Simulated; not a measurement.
# Relaxing 43SiO₂–29B₂O₃–14K₂O–14Al₂O₃ (mol %) glass with density-functional theory

A 43SiO₂–29B₂O₃–14K₂O–14Al₂O₃ (mol %) glass at 2.44 g/cm³. 81 atoms were held at 3000 K as a melt, then quenched to 300 K at 10 K/ps, with Guillot and Sator's pair potential (2007) with the boron terms of Wang and co-workers (2018). After that the atoms were relaxed with r²SCAN in the fixed cell. At this density r²SCAN finds a pressure of −1.8 GPa: the cell would rather shrink. The plots compare the cell that the potential left with the relaxed one, as smoothed shares.

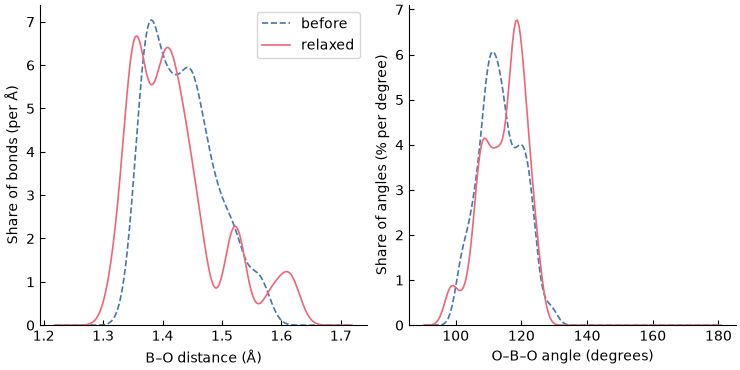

The mean B–O bond goes from 1.433 to 1.420 Å, and its spread from 0.056 to 0.075 Å. The O–B–O angles average 113.6° before and 114.6° after, with standard deviations of 6.4° and 6.5°. The relaxation frees 107 meV per atom; the start was a snapshot at 300 K, so about 39 meV of it is heat, and part of the first spread is thermal motion. One of the 12 B atoms ends with another number of O neighbours.

Unless a measurement is named, the values are calculated.

Run times and hardware (r2SCAN, K2Al2Si3B4O16, 81 atoms, k-mesh 1×1×1, cutoff 500 eV), all on 4 threads of AMD EPYC 7R13 (Zen 3), shared host:

| run | wall time |
| --- | --- |
| SCF | 24 s |
| relaxation of atoms | 4.9 min |
